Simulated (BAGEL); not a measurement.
# FCI/STO-3G (density fitting with qzvpp-jkfit) run of CCl2F (dichlorofluoromethyl radical)

What is the vertical doublet–quartet gap of CCl2F (dichlorofluoromethyl radical) at FCI/STO-3G (density fitting with qzvpp-jkfit)? 

The results are computed with BAGEL 1.2.2.

13 further runs of the same task are left out: 13 set aside as unsound or not needed.

**1. Starting point**

CCl2F has 4 atoms, charge 0, and is taken as a doublet. As SMILES, `F[C](Cl)Cl`. The shape is that of a PBE0-D4/def2-TZVP optimisation.

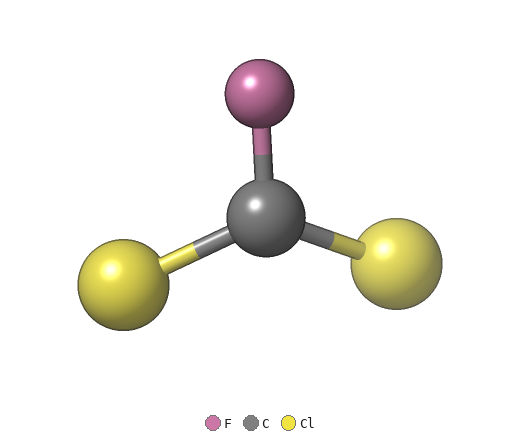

The structure, seen from a chosen angle (fluorine pink, carbon grey, chlorine yellow).

**2. A single-point energy at FCI/STO-3G (density fitting with qzvpp-jkfit)**

input.json reads:

```json
{ "bagel" : [

{
  "title" : "molecule",
  "basis" : "sto-3g",
  "df_basis" : "qzvpp-jkfit",
  "angstrom" : "true",
  "geometry" : [
    { "atom" : "F", "xyz" : [    1.205900,   -0.078500,    0.647400 ] },
    { "atom" : "C", "xyz" : [   -0.037200,    0.107600,    0.242900 ] },
    { "atom" : "Cl", "xyz" : [   -0.933800,   -1.339900,    0.108000 ] },
    { "atom" : "Cl", "xyz" : [   -0.179400,    1.250500,   -1.018500 ] }
  ]
},
{ "title" : "hf", "charge" : 1 },
{ "title" : "fci", "nstate" : 1, "ncore" : 12, "nspin" : 1 }

]}
```

Launch:

```bash
$ BAGEL_NUM_THREADS=1 BAGEL input.json > input.out
```

Output:

```text
* using 1 threads per process

  ===============================================================
  ===============================================================

  *** Geometry ***

  { "atom" : "F", "xyz" : [      2.278821,     -0.148344,      1.223409 ] },
  { "atom" : "C", "xyz" : [     -0.070298,      0.203335,      0.459014 ] },
  { "atom" : "Cl", "xyz" : [     -1.764626,     -2.532044,      0.204090 ] },
  { "atom" : "Cl", "xyz" : [     -0.339017,      2.363103,     -1.924686 ] },

  Number of auxiliary basis functions:      408

  Since a DF basis is specified, we compute 2- and 3-index integrals:
    o Being stored without compression. Storage requirement is 0.003 GB

  Number of basis functions:       28
  Number of electrons      :       49

    * METHOD: MOLECULE                             0.15

  *** RHF ***

  === Nuclear Repulsion ===
   200.8572175842

      * DIIS with orbital gradients will be used.

  === RHF iteration (sto-3g) ===
      0      -1043.90423735          0.03575166           0.02
      1      -1044.09671357          0.02626046           0.02
      2      -1044.22788514          0.00128800           0.02
      3      -1044.22891870          0.00043843           0.02
      4      -1044.22904696          0.00013332           0.02
      5      -1044.22905895          0.00001811           0.02
      6      -1044.22905920          0.00000540           0.02
      7      -1044.22905922          0.00000209           0.02
      8      -1044.22905923          0.00000101           0.02
      9      -1044.22905923          0.00000050           0.02
     10      -1044.22905923          0.00000017           0.02
     11      -1044.22905923          0.00000006           0.02
     12      -1044.22905923          0.00000002           0.02
     13      -1044.22905923          0.00000001           0.02
    * SCF iteration converged.

    * Permanent dipole moment:
           (   -0.137835,    -0.175689,    -0.496565) a.u.

    * METHOD: HF                                   0.35

  ---------------------------
        FCI calculation
  ---------------------------

  Performs exactly the same way as Knowles & Handy 1984 CPL

  o alpha-beta strings
      length:          2380
  o size of the space
      determinant space:  1019200
      spin-adapted space: 495040

  o single displacement lists (alpha)
      length:         29120
  o single displacement lists (beta)
      length:        109200

     guess   0:   closed 111111111111....     open ............1...

  === FCI iteration ===

      0  0     -1044.48371761     4.99e-04      6.23
      1  0     -1044.60374814     2.52e-04      5.11
      2  0     -1044.63017963     1.12e-04      4.95
      3  0     -1044.63389871     5.45e-05      4.35
      4  0     -1044.63467246     2.76e-05      4.15
      5  0     -1044.63487232     1.26e-05      4.28
      6  0     -1044.63491365     5.98e-06      4.37
      7  0     -1044.63492352     2.88e-06      4.04
      8  0     -1044.63492572     1.40e-06      4.59
      9  0     -1044.63492624     7.12e-07      4.78
     10  0     -1044.63492638     3.51e-07      5.10
     11  0     -1044.63492641     1.89e-07      5.49
     12  0     -1044.63492642     9.47e-08      4.35
     13  0     -1044.63492642     4.11e-08      4.97
     14  0     -1044.63492642     1.99e-08      5.33
     15  0     -1044.63492642     9.33e-09      4.62
     16  0     -1044.63492642     4.14e-09      4.51
     17  0     -1044.63492642     1.85e-09      4.30
     18  0     -1044.63492642     8.44e-10      4.32
     19  0     -1044.63492642     3.81e-10      4.03
    ** throwing out 1 trial vectors **
     20  0     -1044.63492642     1.87e-10      4.44
    ** throwing out 1 trial vectors **
     21  0 *   -1044.63492642     9.11e-11      4.14

     * ci vector, state   0, <S^2> = 0.7500
       222222222222a...     0.9425422628
       22222222a2222...    -0.1100991768
       222222a222222...    -0.0908952838
       2222222a2222a.b.     0.0861896722
       2222222b2222a.a.    -0.0739581942
       222a222222222...    -0.0604297580
       222222a22222ab..     0.0541491910

    * METHOD: FCI                                103.59

  ===============================================================
```

Wall time 1.8 min (1 thread of AMD EPYC 7R13 (Zen 3), shared host); peak memory 2.5 GiB.

**3. The quartet**

input.json reads:

```json
{ "bagel" : [

{
  "title" : "molecule",
  "basis" : "sto-3g",
  "df_basis" : "qzvpp-jkfit",
  "angstrom" : true,
  "geometry" : [
    { "atom" : "F", "xyz" : [       1.205900,      -0.078500,       0.647400 ] },
    { "atom" : "C", "xyz" : [      -0.037200,       0.107600,       0.242900 ] },
    { "atom" : "Cl", "xyz" : [      -0.933800,      -1.339900,       0.108000 ] },
    { "atom" : "Cl", "xyz" : [      -0.179400,       1.250500,      -1.018500 ] }
  ]
},

{ "title" : "hf", "charge" : 1 },

{ "title" : "fci", "nstate" : 1, "ncore" : 12, "nspin" : 3 }

]}
```

Launch:

```bash
$ BAGEL_NUM_THREADS=1 BAGEL input.json > input.out
```

Output:

```text
* using 1 threads per process

  ===============================================================
  ===============================================================

  *** Geometry ***

  { "atom" : "F", "xyz" : [      2.278821,     -0.148344,      1.223409 ] },
  { "atom" : "C", "xyz" : [     -0.070298,      0.203335,      0.459014 ] },
  { "atom" : "Cl", "xyz" : [     -1.764626,     -2.532044,      0.204090 ] },
  { "atom" : "Cl", "xyz" : [     -0.339017,      2.363103,     -1.924686 ] },

  Number of auxiliary basis functions:      408

  Since a DF basis is specified, we compute 2- and 3-index integrals:
    o Being stored without compression. Storage requirement is 0.003 GB

  Number of basis functions:       28
  Number of electrons      :       49

    * METHOD: MOLECULE                             0.15

  *** RHF ***

  === Nuclear Repulsion ===
   200.8572175842

      * DIIS with orbital gradients will be used.

  === RHF iteration (sto-3g) ===
      0      -1043.90423735          0.03575166           0.03
      1      -1044.09671357          0.02626046           0.02
      2      -1044.22788514          0.00128800           0.03
      3      -1044.22891870          0.00043843           0.04
      4      -1044.22904696          0.00013332           0.02
      5      -1044.22905895          0.00001811           0.02
      6      -1044.22905920          0.00000540           0.02
      7      -1044.22905922          0.00000209           0.03
      8      -1044.22905923          0.00000101           0.02
      9      -1044.22905923          0.00000050           0.02
     10      -1044.22905923          0.00000017           0.02
     11      -1044.22905923          0.00000006           0.03
     12      -1044.22905923          0.00000002           0.02
     13      -1044.22905923          0.00000001           0.02
    * SCF iteration converged.

    * Permanent dipole moment:
           (   -0.137835,    -0.175689,    -0.496565) a.u.

    * METHOD: HF                                   0.49

  ---------------------------
        FCI calculation
  ---------------------------

  Performs exactly the same way as Knowles & Handy 1984 CPL

  o alpha-beta strings
      length:          4488
  o size of the space
      determinant space:  524160
      spin-adapted space: 396032

  o single displacement lists (alpha)
      length:          5040
  o single displacement lists (beta)
      length:        288288

     guess   0:   closed 11111111111.....     open ...........111..

  === FCI iteration ===

      0  0     -1044.04047471     8.09e-04      2.62
      1  0     -1044.23132684     4.41e-04      2.31
      2  0     -1044.27629982     2.33e-04      2.06
      3  0     -1044.28747372     1.20e-04      1.97
      4  0     -1044.29025544     6.37e-05      1.97
      5  0     -1044.29101483     3.60e-05      2.07
      6  0     -1044.29131466     2.42e-05      2.17
      7  0     -1044.29147689     2.19e-05      2.10
      8  0     -1044.29162185     2.29e-05      2.18
      9  0     -1044.29181779     2.60e-05      2.17
     10  0     -1044.29205980     2.86e-05      2.24
     11  0     -1044.29229682     2.63e-05      2.31
     12  0     -1044.29245473     1.96e-05      1.99
     13  0     -1044.29253236     1.36e-05      1.89
     14  0     -1044.29256850     8.91e-06      1.98
     15  0     -1044.29258635     6.61e-06      2.05
     16  0     -1044.29259817     5.98e-06      1.89
     17  0     -1044.29260766     5.38e-06      1.92
     18  0     -1044.29261348     3.94e-06      2.03
     19  0     -1044.29261636     2.43e-06      1.97
    ** throwing out 1 trial vectors **
     20  0     -1044.29261742     1.45e-06      1.89
    ** throwing out 1 trial vectors **
     21  0     -1044.29261778     8.65e-07      1.92
    ** throwing out 1 trial vectors **
     22  0     -1044.29261791     5.74e-07      2.03
    ** throwing out 1 trial vectors **
     23  0     -1044.29261797     3.55e-07      2.11
    ** throwing out 1 trial vectors **
     24  0     -1044.29261799     2.14e-07      2.13
    ** throwing out 1 trial vectors **
     25  0     -1044.29261800     1.30e-07      2.49
    ** throwing out 1 trial vectors **
     26  0     -1044.29261800     7.91e-08      2.32
    ** throwing out 1 trial vectors **
     27  0     -1044.29261800     4.55e-08      2.27
    ** throwing out 1 trial vectors **
     28  0     -1044.29261800     2.54e-08      2.11
    ** throwing out 1 trial vectors **
     29  0     -1044.29261800     1.38e-08      2.11
    ** throwing out 1 trial vectors **
     30  0     -1044.29261800     7.67e-09      2.02
    ** throwing out 1 trial vectors **
     31  0     -1044.29261800     4.59e-09      2.02
    ** throwing out 1 trial vectors **
     32  0     -1044.29261800     3.47e-09      2.02
    ** throwing out 1 trial vectors **
     33  0     -1044.29261800     3.54e-09      1.86
    ** throwing out 1 trial vectors **
     34  0     -1044.29261800     4.07e-09      1.91
    ** throwing out 1 trial vectors **
     35  0     -1044.29261800     3.67e-09      1.85
    ** throwing out 1 trial vectors **
     36  0     -1044.29261800     2.59e-09      1.85
    ** throwing out 1 trial vectors **
     37  0     -1044.29261800     1.61e-09      1.90
    ** throwing out 1 trial vectors **
     38  0     -1044.29261800     1.00e-09      1.89
    ** throwing out 1 trial vectors **
     39  0     -1044.29261800     6.74e-10      1.79
    ** throwing out 1 trial vectors **
     40  0     -1044.29261800     5.40e-10      1.90
    ** throwing out 1 trial vectors **
     41  0     -1044.29261800     4.94e-10      1.85
    ** throwing out 1 trial vectors **
     42  0     -1044.29261800     4.90e-10      1.94
    ** throwing out 1 trial vectors **
     43  0     -1044.29261800     4.37e-10      2.01
    ** throwing out 1 trial vectors **
     44  0     -1044.29261800     3.25e-10      1.96
    ** throwing out 1 trial vectors **
     45  0     -1044.29261800     2.11e-10      1.90
    ** throwing out 1 trial vectors **
     46  0     -1044.29261800     1.27e-10      1.93
    ** throwing out 1 trial vectors **
     47  0 *   -1044.29261800     7.13e-11      1.74

     * ci vector, state   0, <S^2> = 3.7500
       22222222222aaa..     0.8040194339
       2222222222a2aa..     0.3075261320
       222222222a22a.a.     0.1955747408
       22222222a222a.a.     0.1702191293
       2222222a222aaab.    -0.1282372382
       2222222b222aaaa.     0.1236825854
       22222222a22a2a..     0.1236713371
       222222a2222a2a..     0.1204319726
       222222a2222aa2..    -0.0863069727
       22222a22222aa2..    -0.0765860891
       22222222a2a22a..     0.0747504331
       2a222222222aa2..    -0.0655249400
       22222a222222a.a.    -0.0614765776
       2222a222222aaab.    -0.0569439487
       222222222a2aa2..    -0.0545586032
       222a2222222aa2..    -0.0543510576

    * METHOD: FCI                                 98.43

  ===============================================================
```

Run time: 1.7 min. Hardware: 1 thread of AMD EPYC 7R13 (Zen 3), shared host; peak memory 1.3 GiB.

**4. Summary of results**

Level: FCI/STO-3G (density fitting with qzvpp-jkfit), 12 core orbitals frozen.

| quantity | value |
| --- | --- |
| doublet: total energy | -1044.63493 Eh |
| quartet: total energy | -1044.29262 Eh |
| vertical energy of the quartet above the doublet | 9.315 eV |

In words: At this shape the quartet lies 9.31 eV (899 kJ/mol) above the doublet. In a minimal basis such a difference can be off by several eV, whatever the method.
